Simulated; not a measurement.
System: ScAl$_{2}$As$_{3}$, space group P3m1 (No. 156), 6 atoms in the cell, MnCd2Te3-156 type type.

```
Sc Al As
1.0
     4.06270    0.00000    0.00000
    -2.03135    3.51840    0.00000
     0.00000    0.00000   10.25054
Sc Al As
1 2 3
Cartesian
  0.0000 2.3456 6.8666
  0.0000 0.0000 10.3463
  2.0314 1.1728 3.3408
  0.0000 0.0000 2.5565
  2.0314 1.1728 5.7925
  0.0000 2.3456 9.5369
```

Level of theory: DFT, r2SCAN+rVV10, plane waves, PAW, no spin polarisation, 12×12×4 k mesh, Fermi-Dirac smearing of 0.03 eV.

What will the density of states look like?

There is a gap; over the k points computed it is 1.52 eV (indirect; the smallest direct gap is 1.90 eV). The upper group of valence states starts about 5.2 eV under the valence-band top (which lies at −0.8 eV on this axis), with a gap beneath it; it holds about 18 electrons a cell.

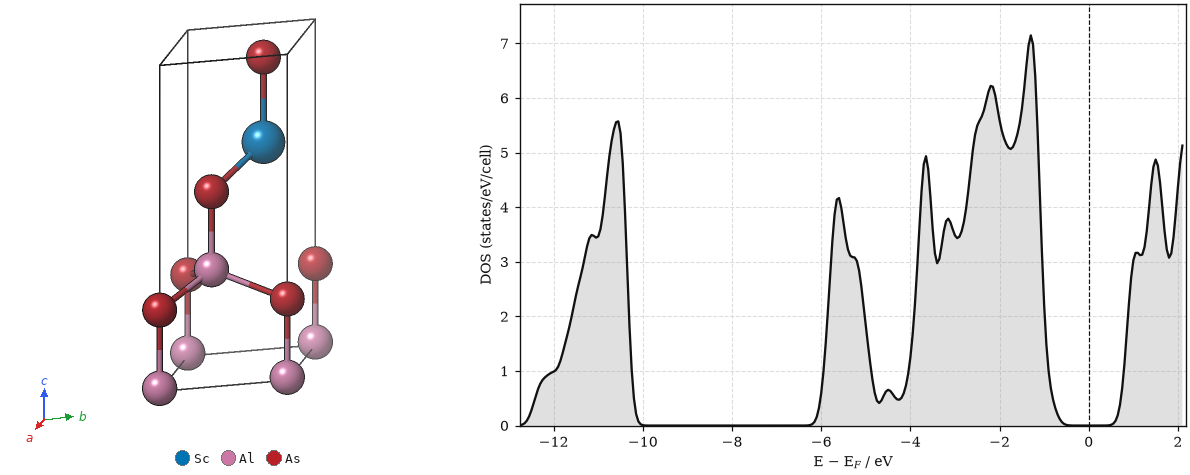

Density of states, beside the structure. Energies are counted from the Fermi level. The curve is built from the levels of the k mesh with Gaussians 0.3 eV wide, which also blur the band edges.

Timing: the r2SCAN+rVV10 single point behind this (6 atoms in its input) took 48 s of wall time on 2 threads of Arm Neoverse V2, with a peak memory of 1 GiB. The command was `dft run input.yaml --threads 2 --pin off --max-ram 2211MiB --backend cpu --events-out ev --progress --plain --runs-dir out`. The host was shared with other jobs. The program was a development build.
